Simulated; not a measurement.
# Geometry relaxation, with input and output: C$_{10}$H$_{26}$GaN (part 2 of 2)

Continued. System: C$_{10}$H$_{26}$GaN (Ga(NH2tBu)Et3). Method: RKS PBE-D4/def2-SVP. The geometry: GFN2-xTB start.

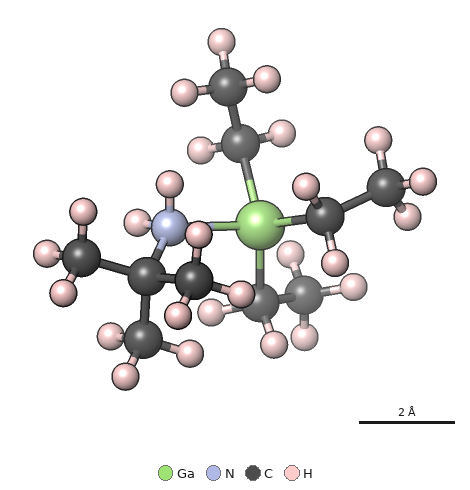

*The geometry at step 5 of the log (ball-and-stick view, seen at a tilt).*

### Trajectory as extended XYZ, continued
```
38
Properties=species:S:1:pos:R:3:forces:R:3 step=2 energy=-64623.43711
Ga   -0.2485    0.1777   -0.9023   -0.0177   0.1708  -0.0733
N    -0.2289    0.1978    1.3181    0.0123  -0.0642  -0.3685
C     0.3330   -0.8462    2.2126    0.0558  -0.1104   0.2229
C     0.1274   -0.4210    3.6772    0.0440  -0.0843  -0.1773
C    -0.3993   -2.1636    1.9330    0.1033   0.1858  -0.0445
C     1.8279   -0.9872    1.9042   -0.2091   0.0166  -0.0447
H     0.2269    1.0993    1.5122    0.0099   0.1042   0.0208
H    -1.2242    0.3403    1.5336   -0.0955   0.0447   0.0420
H     0.6352    0.5368    3.8857    0.0876   0.1638   0.0529
H     0.5378   -1.1781    4.3651    0.0684  -0.1247   0.1522
H    -0.9459   -0.3013    3.9069   -0.1838   0.0203   0.0571
H    -1.4805   -2.0655    2.1309   -0.2016  -0.0041   0.0285
H    -0.2695   -2.4597    0.8798    0.0011  -0.0905  -0.1467
H    -0.0060   -2.9650    2.5780    0.0611  -0.1429   0.1168
H     1.9776   -1.2657    0.8487    0.0716  -0.0490  -0.1477
H     2.3619   -0.0392    2.0875    0.1165   0.1654   0.0212
H     2.2797   -1.7625    2.5427    0.0833  -0.1293   0.1168
C     1.7029    0.3390   -1.4360   -0.2463  -0.0134  -0.0331
C     1.8653    0.9438   -2.8445   -0.0569  -0.1597   0.3785
H     2.1717   -0.6657   -1.3938    0.1041  -0.0585  -0.0278
H     2.2396    0.9604   -0.6890    0.0680   0.0535   0.0423
H     2.9262    1.0431   -3.1418    0.1768   0.0345  -0.0946
H     1.3695    0.3210   -3.6115   -0.0705  -0.0830  -0.1414
H     1.4112    1.9498   -2.9086   -0.0602   0.1521  -0.0246
C    -1.2550    1.9460   -0.9844    0.2126  -0.1196   0.0963
C    -0.5763    3.1392   -0.2866   -0.2303  -0.2980  -0.2681
H    -2.2826    1.7951   -0.5921   -0.1253   0.0484   0.0218
H    -1.3884    2.1710   -2.0628   -0.0218   0.0441  -0.0883
H    -1.1000    4.0954   -0.4800   -0.0375   0.1878   0.0357
H    -0.5508    3.0173    0.8139    0.0313   0.0207   0.1949
H     0.4695    3.2673   -0.6220    0.1657   0.0332  -0.0357
C    -1.3262   -1.4455   -1.4692    0.1099   0.2556  -0.0064
C    -1.9719   -1.2430   -2.8540    0.1652  -0.0432   0.3650
H    -2.1102   -1.6359   -0.7075   -0.0944  -0.0516   0.0378
H    -0.6749   -2.3439   -1.4755    0.0175  -0.0884  -0.0148
H    -2.5807   -2.1122   -3.1662   -0.1182  -0.1380  -0.0966
H    -2.6336   -0.3576   -2.8646   -0.1064   0.1254  -0.0241
H    -1.2096   -1.0815   -3.6377    0.1098   0.0261  -0.1452
38
Properties=species:S:1:pos:R:3:forces:R:3 step=3 energy=-64623.46386
Ga   -0.2618    0.2089   -0.9051    0.0034  -0.0641   0.0448
N    -0.2322    0.1810    1.3010   -0.0426   0.0859  -0.1020
C     0.3359   -0.8620    2.2054    0.0464  -0.0859   0.0426
C     0.1339   -0.4383    3.6731   -0.0080   0.0169  -0.0254
C    -0.3954   -2.1828    1.9281    0.0048  -0.0050  -0.0155
C     1.8326   -0.9986    1.8930    0.0024  -0.0073  -0.0143
H     0.2178    1.0881    1.4970   -0.0109   0.0073   0.0466
H    -1.2293    0.3231    1.5220   -0.0016   0.0054   0.0359
H     0.6424    0.5266    3.8843   -0.0108  -0.0221  -0.0001
H     0.5492   -1.1966    4.3682   -0.0087   0.0158  -0.0247
H    -0.9450   -0.3195    3.9101    0.0247  -0.0035  -0.0004
H    -1.4855   -2.0860    2.1182    0.0251  -0.0047  -0.0049
H    -0.2604   -2.4999    0.8754   -0.0010   0.0088   0.0394
H    -0.0062   -2.9817    2.5902   -0.0126   0.0127  -0.0096
H     1.9939   -1.2957    0.8381   -0.0068   0.0061   0.0394
H     2.3681   -0.0404    2.0627   -0.0122  -0.0240  -0.0070
H     2.2917   -1.7645    2.5494   -0.0050   0.0206  -0.0114
C     1.6893    0.3416   -1.4092   -0.0378   0.0267  -0.0391
C     1.8527    0.9409   -2.8174    0.0326  -0.0223   0.0671
H     2.1727   -0.6608   -1.3656   -0.0207   0.0365  -0.0046
H     2.2270    0.9709   -0.6639    0.0095  -0.0061  -0.0284
H     2.9178    1.0431   -3.1253   -0.0171   0.0069  -0.0157
H     1.3547    0.3165   -3.5909    0.0075   0.0112   0.0094
H     1.3974    1.9526   -2.8885    0.0115  -0.0158  -0.0040
C    -1.2725    1.9632   -1.0097    0.0545   0.0275   0.0537
C    -0.5797    3.1532   -0.3253   -0.0573  -0.0355  -0.0529
H    -2.3078    1.8347   -0.6168    0.0285   0.0125  -0.0159
H    -1.4052    2.1831   -2.0932    0.0048   0.0027   0.0193
H    -1.0981    4.1250   -0.4927    0.0218  -0.0195   0.0128
H    -0.5242    3.0308    0.7817    0.0133   0.0096  -0.0216
H     0.4664    3.2809   -0.6806   -0.0274   0.0046   0.0104
C    -1.3249   -1.4204   -1.4378   -0.0058   0.0380  -0.0440
C    -1.9532   -1.2377   -2.8314    0.0108  -0.0462   0.0696
H    -2.1238   -1.6083   -0.6850    0.0080  -0.0020  -0.0278
H    -0.6751   -2.3247   -1.4271   -0.0298   0.0155  -0.0109
H    -2.5596   -2.1148   -3.1517    0.0026   0.0174  -0.0161
H    -2.6233   -0.3515   -2.8656    0.0152  -0.0223  -0.0025
H    -1.1806   -1.0799   -3.6151   -0.0111  -0.0021   0.0078
38
Properties=species:S:1:pos:R:3:forces:R:3 step=4 energy=-64623.46678
Ga   -0.2642    0.2065   -0.8975   -0.0021   0.0063   0.0331
N    -0.2402    0.1861    1.3063   -0.0132   0.0217  -0.0748
C     0.3345   -0.8634    2.2030    0.0195  -0.0328   0.0522
C     0.1350   -0.4425    3.6712    0.0015  -0.0025  -0.0004
C    -0.3953   -2.1847    1.9250   -0.0058   0.0028  -0.0055
C     1.8304   -0.9973    1.8872    0.0014   0.0061  -0.0061
H     0.2054    1.0932    1.5141   -0.0056  -0.0073   0.0148
H    -1.2368    0.3224    1.5346    0.0062  -0.0049   0.0128
H     0.6429    0.5220    3.8843   -0.0077  -0.0178  -0.0033
H     0.5530   -1.2022    4.3627   -0.0068   0.0127  -0.0116
H    -0.9431   -0.3259    3.9119    0.0193  -0.0036  -0.0036
H    -1.4856   -2.0891    2.1128    0.0197  -0.0020  -0.0043
H    -0.2579   -2.5031    0.8737   -0.0001   0.0052   0.0186
H    -0.0075   -2.9828    2.5887   -0.0061   0.0150  -0.0100
H     1.9903   -1.2988    0.8340   -0.0042   0.0034   0.0190
H     2.3642   -0.0375    2.0514   -0.0114  -0.0180  -0.0063
H     2.2935   -1.7587    2.5459   -0.0096   0.0151  -0.0101
C     1.6838    0.3470   -1.4066    0.0216   0.0049  -0.0235
C     1.8534    0.9436   -2.8137   -0.0082  -0.0064   0.0140
H     2.1662   -0.6550   -1.3634    0.0003   0.0090   0.0003
H     2.2267    0.9755   -0.6647   -0.0068  -0.0073  -0.0036
H     2.9184    1.0418   -3.1238   -0.0162  -0.0024   0.0074
H     1.3530    0.3214   -3.5874    0.0065   0.0110   0.0060
H     1.4029    1.9571   -2.8872    0.0066  -0.0120  -0.0026
C    -1.2662    1.9637   -1.0035    0.0030   0.0404   0.0137
C    -0.5739    3.1586   -0.3313   -0.0089  -0.0244  -0.0119
H    -2.3009    1.8411   -0.6084    0.0073   0.0050  -0.0075
H    -1.4022    2.1789   -2.0873   -0.0007  -0.0015   0.0058
H    -1.0971    4.1283   -0.4937    0.0058  -0.0187   0.0009
H    -0.5033    3.0407    0.7755    0.0104   0.0053  -0.0170
H     0.4675    3.2912   -0.6978   -0.0174   0.0009   0.0063
C    -1.3287   -1.4195   -1.4354   -0.0204  -0.0098  -0.0269
C    -1.9505   -1.2474   -2.8317    0.0114   0.0030   0.0138
H    -2.1335   -1.6055   -0.6888    0.0084   0.0023  -0.0036
H    -0.6836   -2.3265   -1.4192   -0.0073   0.0059   0.0029
H    -2.5552   -2.1253   -3.1536    0.0116   0.0117   0.0076
H    -2.6210   -0.3620   -2.8745    0.0096  -0.0142  -0.0045
H    -1.1745   -1.0920   -3.6127   -0.0114  -0.0022   0.0076
38
Properties=species:S:1:pos:R:3:forces:R:3 step=5 energy=-64623.46786
Ga   -0.2704    0.2113   -0.8905    0.0076  -0.0032   0.0003
N    -0.2497    0.1832    1.3088   -0.0081   0.0204   0.0117
C     0.3332   -0.8663    2.2039    0.0044  -0.0112   0.0004
C     0.1388   -0.4486    3.6726   -0.0044   0.0056  -0.0057
C    -0.3936   -2.1881    1.9259    0.0031  -0.0034  -0.0003
C     1.8270   -0.9935    1.8804    0.0022  -0.0059  -0.0008
H     0.1887    1.0918    1.5270   -0.0083  -0.0059  -0.0061
H    -1.2465    0.3099    1.5431    0.0064  -0.0006  -0.0068
H     0.6454    0.5160    3.8855   -0.0004  -0.0010   0.0017
H     0.5613   -1.2083    4.3606    0.0011   0.0000  -0.0025
H    -0.9379   -0.3354    3.9183    0.0002   0.0004   0.0015
H    -1.4833   -2.0956    2.1152   -0.0001  -0.0005  -0.0010
H    -0.2562   -2.5053    0.8748   -0.0021  -0.0002   0.0010
H    -0.0030   -2.9851    2.5883   -0.0005  -0.0018  -0.0001
H     1.9823   -1.3009    0.8289    0.0007   0.0012   0.0007
H     2.3561   -0.0305    2.0354    0.0002  -0.0001  -0.0014
H     2.2972   -1.7480    2.5409    0.0027   0.0008   0.0009
C     1.6788    0.3456   -1.4032   -0.0091   0.0018   0.0056
C     1.8480    0.9441   -2.8082    0.0005   0.0010   0.0006
H     2.1582   -0.6576   -1.3626   -0.0002  -0.0005   0.0003
H     2.2245    0.9702   -0.6606   -0.0007   0.0010  -0.0004
H     2.9127    1.0395   -3.1182    0.0013   0.0002  -0.0017
H     1.3459    0.3257   -3.5833   -0.0019  -0.0002  -0.0006
H     1.4013    1.9589   -2.8806   -0.0012   0.0001   0.0014
C    -1.2673    1.9715   -1.0014   -0.0015  -0.0071  -0.0007
C    -0.5664    3.1649   -0.3401    0.0008   0.0043  -0.0045
H    -2.3011    1.8561   -0.6027    0.0033   0.0007   0.0021
H    -1.4065    2.1804   -2.0859    0.0000   0.0015  -0.0001
H    -1.0932    4.1333   -0.4949   -0.0003   0.0023   0.0032
H    -0.4762    3.0482    0.7648    0.0027   0.0006   0.0012
H     0.4683    3.2993   -0.7225    0.0007  -0.0008  -0.0029
C    -1.3336   -1.4151   -1.4323   -0.0008   0.0034   0.0031
C    -1.9399   -1.2516   -2.8348   -0.0011  -0.0029  -0.0004
H    -2.1452   -1.5960   -0.6923   -0.0037   0.0011   0.0016
H    -0.6903   -2.3227   -1.4038    0.0018  -0.0015   0.0012
H    -2.5409   -2.1316   -3.1558    0.0001   0.0002  -0.0029
H    -2.6100   -0.3673   -2.8919    0.0029  -0.0008  -0.0001
H    -1.1567   -1.1025   -3.6091    0.0016   0.0008   0.0007
38
Properties=species:S:1:pos:R:3:forces:R:3 step=6 energy=-64623.46827
Ga   -0.2747    0.2133   -0.8856    0.0061  -0.0009  -0.0036
N    -0.2564    0.1815    1.3110    0.0008   0.0014   0.0263
C     0.3319   -0.8690    2.2031   -0.0066   0.0095  -0.0103
C     0.1393   -0.4527    3.6722    0.0000  -0.0022   0.0036
C    -0.3924   -2.1920    1.9250    0.0009  -0.0014   0.0014
C     1.8254   -0.9923    1.8763    0.0009  -0.0015   0.0011
H     0.1765    1.0916    1.5338   -0.0030  -0.0052  -0.0084
H    -1.2537    0.3019    1.5462    0.0049  -0.0024  -0.0085
H     0.6444    0.5125    3.8854    0.0009   0.0017   0.0000
H     0.5649   -1.2122    4.3582    0.0013  -0.0016   0.0026
H    -0.9370   -0.3421    3.9205   -0.0018   0.0002  -0.0004
H    -1.4819   -2.1021    2.1161   -0.0029   0.0000   0.0003
H    -0.2562   -2.5082    0.8736   -0.0008  -0.0001  -0.0023
H     0.0008   -2.9890    2.5860    0.0015  -0.0013   0.0008
H     1.9793   -1.3021    0.8255    0.0003   0.0002  -0.0023
H     2.3516   -0.0271    2.0270    0.0011   0.0022   0.0001
H     2.3000   -1.7431    2.5379    0.0003  -0.0008   0.0013
C     1.6740    0.3469   -1.3990   -0.0061  -0.0034   0.0067
C     1.8416    0.9463   -2.8036    0.0032   0.0037  -0.0085
H     2.1530   -0.6565   -1.3597    0.0010  -0.0002  -0.0010
H     2.2207    0.9708   -0.6565   -0.0013   0.0013  -0.0002
H     2.9058    1.0406   -3.1157    0.0014   0.0001  -0.0006
H     1.3372    0.3297   -3.5785   -0.0016  -0.0014   0.0004
H     1.3963    1.9619   -2.8744   -0.0017   0.0008   0.0023
C    -1.2681    1.9753   -0.9971   -0.0058  -0.0083  -0.0055
C    -0.5568    3.1703   -0.3504    0.0107   0.0096   0.0053
H    -2.2976    1.8647   -0.5863    0.0014   0.0013   0.0024
H    -1.4188    2.1785   -2.0812   -0.0010   0.0011   0.0039
H    -1.0874    4.1381   -0.4962   -0.0005   0.0006   0.0004
H    -0.4451    3.0554    0.7531    0.0008  -0.0009  -0.0055
H     0.4707    3.3053   -0.7520   -0.0054  -0.0026  -0.0003
C    -1.3382   -1.4128   -1.4273    0.0013   0.0009   0.0055
C    -1.9295   -1.2557   -2.8367   -0.0029  -0.0014  -0.0076
H    -2.1576   -1.5871   -0.6942   -0.0001   0.0017  -0.0014
H    -0.6976   -2.3221   -1.3871   -0.0014   0.0012  -0.0011
H    -2.5290   -2.1360   -3.1600   -0.0003  -0.0012  -0.0012
H    -2.5972   -0.3704   -2.9059    0.0024  -0.0004   0.0017
H    -1.1381   -1.1120   -3.6038    0.0018  -0.0002   0.0024
38
Properties=species:S:1:pos:R:3:forces:R:3 step=7 energy=-64623.46861
Ga   -0.2796    0.2148   -0.8804   -0.0014   0.0008  -0.0125
N    -0.2643    0.1787    1.3152    0.0058  -0.0138   0.0292
C     0.3295   -0.8715    2.2048   -0.0071   0.0147  -0.0156
C     0.1387   -0.4584    3.6748    0.0005  -0.0017   0.0053
C    -0.3911   -2.1964    1.9259   -0.0011  -0.0005   0.0019
C     1.8227   -0.9897    1.8747    0.0009   0.0011   0.0025
H     0.1621    1.0910    1.5412    0.0019  -0.0012  -0.0058
H    -1.2627    0.2915    1.5489    0.0008  -0.0012  -0.0063
H     0.6417    0.5078    3.8889    0.0007   0.0027  -0.0002
H     0.5682   -1.2180    4.3585    0.0000  -0.0010   0.0016
H    -0.9373   -0.3513    3.9258   -0.0021   0.0004  -0.0006
H    -1.4805   -2.1107    2.1202   -0.0022   0.0003   0.0013
H    -0.2572   -2.5098    0.8734    0.0002  -0.0001  -0.0031
H     0.0067   -2.9935    2.5839    0.0011  -0.0002   0.0005
H     1.9755   -1.3007    0.8241    0.0002  -0.0005  -0.0030
H     2.3457   -0.0222    2.0220    0.0004   0.0018   0.0016
H     2.3019   -1.7373    2.5366   -0.0007  -0.0008   0.0001
C     1.6679    0.3487   -1.3968    0.0006  -0.0038   0.0047
C     1.8324    0.9509   -2.8007   -0.0005   0.0026  -0.0084
H     2.1478   -0.6544   -1.3602    0.0005   0.0001  -0.0006
H     2.2151    0.9718   -0.6542    0.0006   0.0010   0.0001
H     2.8958    1.0457   -3.1155    0.0001  -0.0003   0.0016
H     1.3256    0.3361   -3.5756    0.0001  -0.0010   0.0006
H     1.3869    1.9666   -2.8679   -0.0008   0.0007   0.0007
C    -1.2705    1.9783   -0.9883   -0.0053   0.0005  -0.0005
C    -0.5413    3.1754   -0.3649    0.0171   0.0060   0.0123
H    -2.2917    1.8743   -0.5547    0.0078   0.0024  -0.0022
H    -1.4436    2.1746   -2.0707   -0.0003  -0.0008   0.0127
H    -1.0766    4.1427   -0.4975    0.0035  -0.0030  -0.0003
H    -0.3967    3.0632    0.7356   -0.0023  -0.0003  -0.0241
H     0.4746    3.3095   -0.7966   -0.0211  -0.0042   0.0078
C    -1.3442   -1.4101   -1.4238   -0.0002  -0.0059   0.0037
C    -1.9151   -1.2611   -2.8428    0.0021   0.0064  -0.0054
H    -2.1745   -1.5745   -0.7002    0.0050   0.0004  -0.0057
H    -0.7087   -2.3221   -1.3681   -0.0057   0.0050  -0.0020
H    -2.5136   -2.1411   -3.1687    0.0004  -0.0013   0.0018
H    -2.5779   -0.3734   -2.9276    0.0035  -0.0035   0.0010
H    -1.1119   -1.1259   -3.5992   -0.0031  -0.0016   0.0054
38
Properties=species:S:1:pos:R:3:forces:R:3 step=8 energy=-64623.46878
Ga   -0.2817    0.2147   -0.8792   -0.0022   0.0004  -0.0044
N    -0.2672    0.1766    1.3172    0.0040  -0.0112   0.0142
C     0.3282   -0.8725    2.2062   -0.0055   0.0117  -0.0090
C     0.1368   -0.4603    3.6765    0.0019  -0.0031   0.0037
C    -0.3906   -2.1984    1.9268    0.0002   0.0000   0.0016
C     1.8216   -0.9882    1.8759   -0.0008   0.0009   0.0023
H     0.1566    1.0900    1.5431    0.0020   0.0002  -0.0024
H    -1.2664    0.2866    1.5488    0.0000   0.0003  -0.0026
H     0.6385    0.5064    3.8910    0.0004   0.0020  -0.0004
H     0.5673   -1.2197    4.3598   -0.0003  -0.0007   0.0021
H    -0.9394   -0.3547    3.9275   -0.0016   0.0002  -0.0006
H    -1.4798   -2.1148    2.1231   -0.0012   0.0005   0.0010
H    -0.2579   -2.5101    0.8737    0.0006  -0.0001  -0.0021
H     0.0098   -2.9956    2.5831    0.0004  -0.0006   0.0006
H     1.9748   -1.2983    0.8251    0.0001  -0.0006  -0.0020
H     2.3430   -0.0199    2.0237    0.0000   0.0012   0.0015
H     2.3020   -1.7354    2.5374   -0.0003  -0.0008   0.0001
C     1.6651    0.3496   -1.3971   -0.0004  -0.0014   0.0009
C     1.8268    0.9532   -2.8009    0.0004   0.0004  -0.0037
H     2.1463   -0.6529   -1.3619   -0.0002  -0.0004  -0.0002
H     2.2126    0.9731   -0.6549    0.0001   0.0005   0.0004
H     2.8897    1.0498   -3.1168    0.0005   0.0004   0.0000
H     1.3199    0.3383   -3.5755    0.0004  -0.0008  -0.0002
H     1.3797    1.9683   -2.8665   -0.0003   0.0008  -0.0005
C    -1.2722    1.9791   -0.9804   -0.0057   0.0045  -0.0008
C    -0.5321    3.1776   -0.3721    0.0171  -0.0011   0.0119
H    -2.2870    1.8783   -0.5309    0.0098   0.0010  -0.0046
H    -1.4616    2.1721   -2.0606   -0.0006  -0.0011   0.0127
H    -1.0697    4.1445   -0.4971    0.0038  -0.0029  -0.0002
H    -0.3678    3.0670    0.7259   -0.0028   0.0008  -0.0252
H     0.4760    3.3103   -0.8219   -0.0217  -0.0028   0.0094
C    -1.3468   -1.4095   -1.4236   -0.0006  -0.0031   0.0010
C    -1.9072   -1.2633   -2.8471    0.0027   0.0053  -0.0029
H    -2.1825   -1.5693   -0.7053    0.0057   0.0004  -0.0050
H    -0.7144   -2.3233   -1.3610   -0.0041   0.0055  -0.0011
H    -2.5060   -2.1425   -3.1743   -0.0005  -0.0012   0.0003
H    -2.5665   -0.3737   -2.9395    0.0031  -0.0039   0.0000
H    -1.0978   -1.1331   -3.5980   -0.0044  -0.0014   0.0045
```

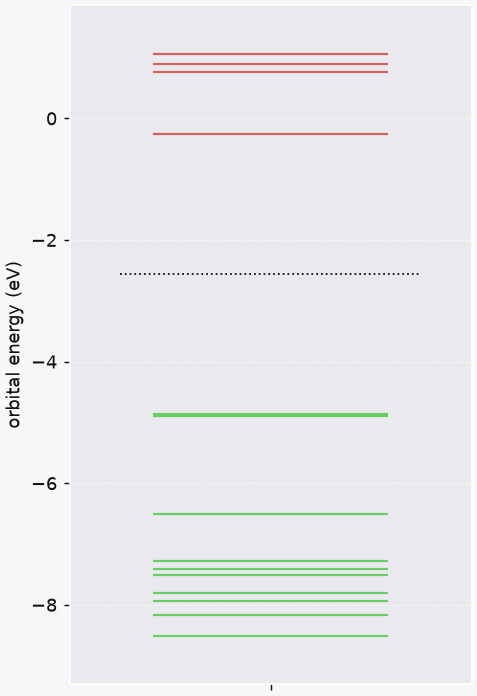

*Orbital energies near the frontier; the dotted line parts filled from empty levels, and levels within 0.02 eV of each other stand side by side.*

Highest filled −4.86 eV, lowest empty −0.26 eV, 4.60 eV apart.

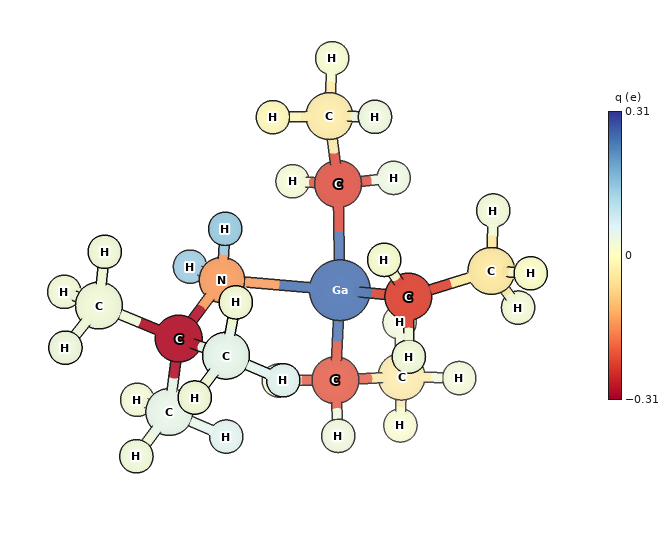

*Mulliken charges, as the colour of each atom (ball-and-stick view, seen at a tilt; Mulliken charges depend strongly on the basis).*

By element: Ga +0.25, N −0.14, C −0.29 to +0.05 and H −0.01 to +0.15 e.

### Results in brief

- outcome: converged
- total energy: −64623.4688 eV
- mean-field energy: −64622.3992 eV
- dispersion energy: −1.0697 eV
- HOMO: −4.86 eV
- LUMO: −0.26 eV
- largest force (length of the vector) at the end: 0.025 eV/Å
- dipole moment: 4.85 D
- wall time: 64 s (CPU time 4.1 min)
- peak memory: 0.74 GiB

Hardware used: 4 threads of Arm Neoverse V1. The host was shared with other jobs. The program was a development build.
